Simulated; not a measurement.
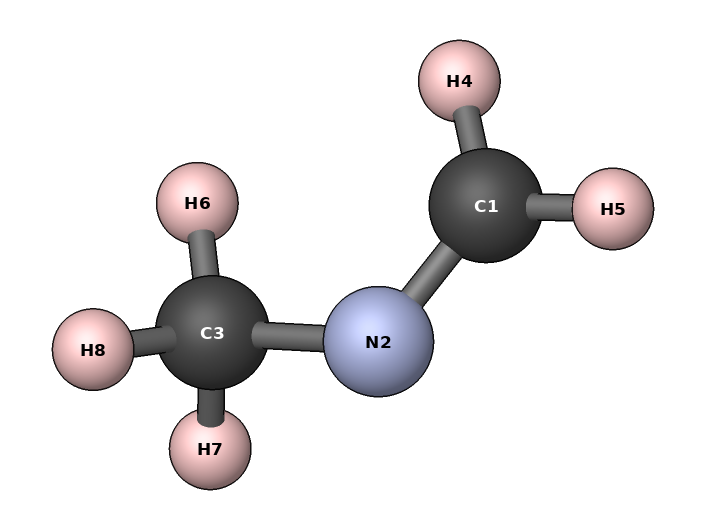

The questions are on Mulliken charges. Computed geometry: PBE0-D4/def2-TZVP optimisation. No frequency run is at hand to confirm it as a minimum. Properties computed with RKS PBE0-D4/def2-TZVP.

Give the Mulliken charges atom by atom.

```tsv
atom	value (e)
C1	−0.16
N2	−0.17
C3	−0.24
H4	0.09
H5	0.13
H6	0.09
H7	0.14
H8	0.14
```

Mulliken values depend strongly on the basis set and can even reverse the polarity of a bond.

Timing: the PBE0-D4/def2-TZVP run behind this (8 atoms in its input) took 12 s of wall time on 2 threads of Arm Neoverse V2. The host was shared, so the time is rough. The program was a development build.
